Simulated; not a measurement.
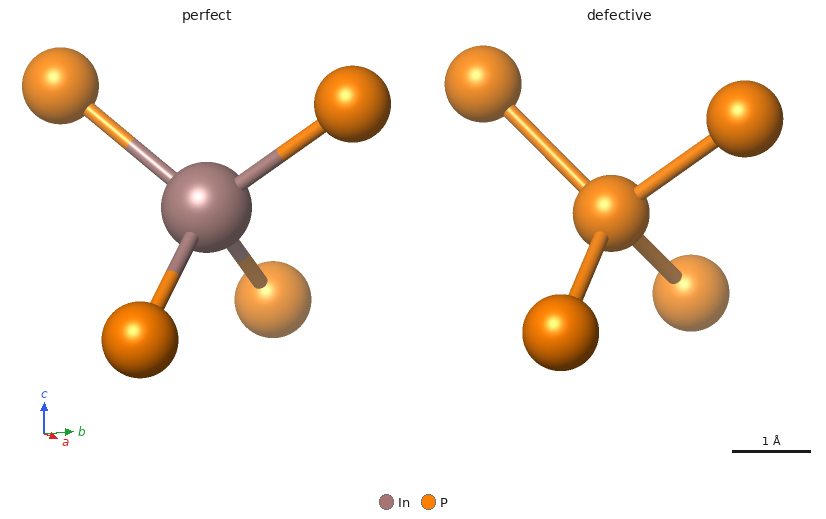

Left: perfect InP. Right: the same region with one point defect, after relaxing the atoms in a supercell of 64 sites. The picture is a ball-and-stick view of the atoms within 3.8 Å of one point, seen slightly off an axis.

All numbers below come from DFT, PBEsol, PAW, plane waves. Set-up: plane-wave cutoff 420 eV; k-point mesh 1 × 1 × 1; mesh shifted by (0.25, 0.25, 0.25); no spin polarisation. Fermi-Dirac smearing of 0.01 eV. The axes drawn are those of the host's conventional cell.

What kind of defect was made?

An indium atom is replaced by phosphorus.

The charge state of the cell is 0.

How does the lattice respond?

In the host the In atom has 4 P at 2.55 Å; the P atom ends with 4 P at 2.33 to 2.42 Å. Of the host's atoms, a phosphorus atom moves furthest from its site, by 0.37 Å. The P atom itself moves 0.15 Å from where it was put.

Cost: the PBEsol relaxation behind this (64 atoms in its input) took 4.8 s of wall time on one NVIDIA GB200 GPU, with 8 threads of Arm Neoverse V2. The machine was shared with other jobs. The program was a development build.
